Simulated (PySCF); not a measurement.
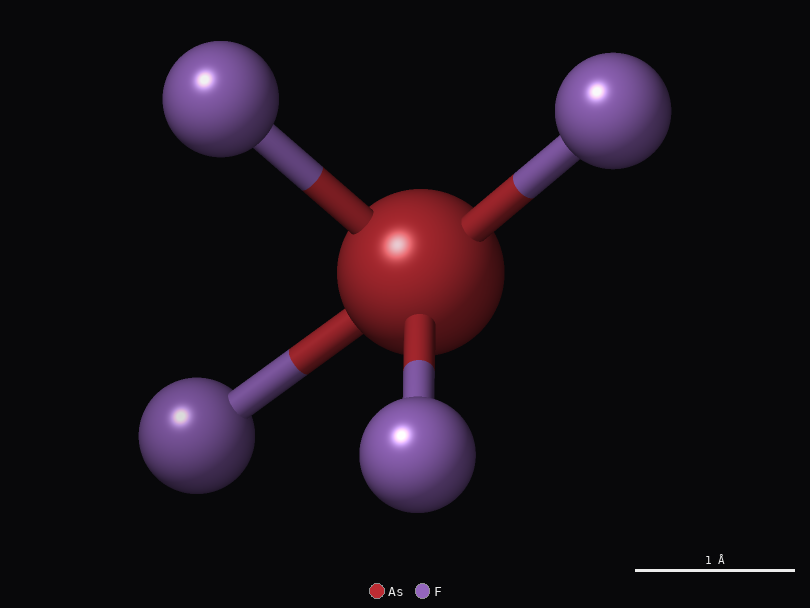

Rendered structure (ball-and-stick style).

Charge −1, singlet. The geometry was computed by an optimisation with PBE0/def2-SVPD.

> What is the molecular formula?

AsF4(-), 5 atoms: 1 arsenic and 4 fluorine.

> How many sets of symmetry-equivalent atoms are there?

3: 1 As, 2 F, 2 F.

> Which point group does it belong to?

C2v.

> How many bonds of each kind are drawn?

4 As–F. Sticks follow a distance rule.

More results for the same structure follow; atom numbers are the same in all pictures, views and colours differ.

**Electronic properties**

Level of theory: RKS-based PBE0, As def2-SVPD, F def2-SVPD; non-relativistic; density fitting (PySCF 2.14.0).

> Estimate the mean static polarisability.

42.4 bohr³.

> Estimate the harmonic zero-point energy.

20.5 kJ/mol.

> Estimate the ideal-gas entropy at 298 K (rigid rotor, harmonic).

325.0 J/(mol K).

> Estimate the HOMO energy (Kohn–Sham orbital).

−2.99 eV.

**Vibrations**

Harmonic vibrations computed with RKS-based PBE0, As def2-SVPD, F def2-SVPD; non-relativistic; density fitting (PySCF 2.14.0) at a stationary point of the same level.

> List the wavenumbers.

9 modes: 149, 184, 291, 305, 329, 448, 464, 606, 642 cm⁻¹.

**Thermal motion**

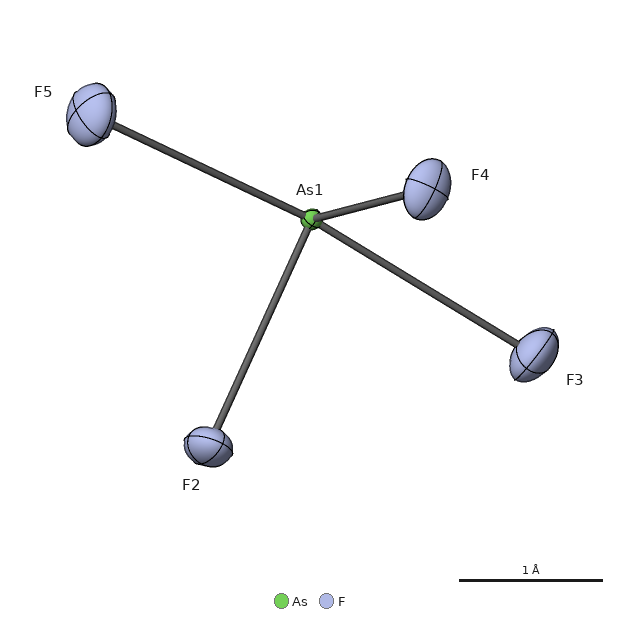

Displacement ellipsoids at the 50 % level, enlarged 2 times, from the internal vibrations of the free molecule (harmonic, no overall translation or rotation; no half-axis is drawn under 0.075 Å). Vibrations computed with RKS-based PBE0, As def2-SVPD, F def2-SVPD; non-relativistic; density fitting (PySCF 2.14.0). Temperature: 298 K.

> Which atom has the largest mean-square displacement?

F3, F5, with U_eq = 0.0042 Å².

List U_eq and the three principal root-mean-square amplitudes for each kind of atom.

```tsv
atom	U_eq (Å²)	rms amplitudes (Å)
As1	0.00047	0.017, 0.021, 0.025
F2, F4	0.0033	0.043, 0.054, 0.072
F3, F5	0.0042	0.045, 0.071, 0.074
```

Run time: the PySCF run behind this (5 atoms in its input) took 42 s of wall time on 4 threads (processor not recorded).
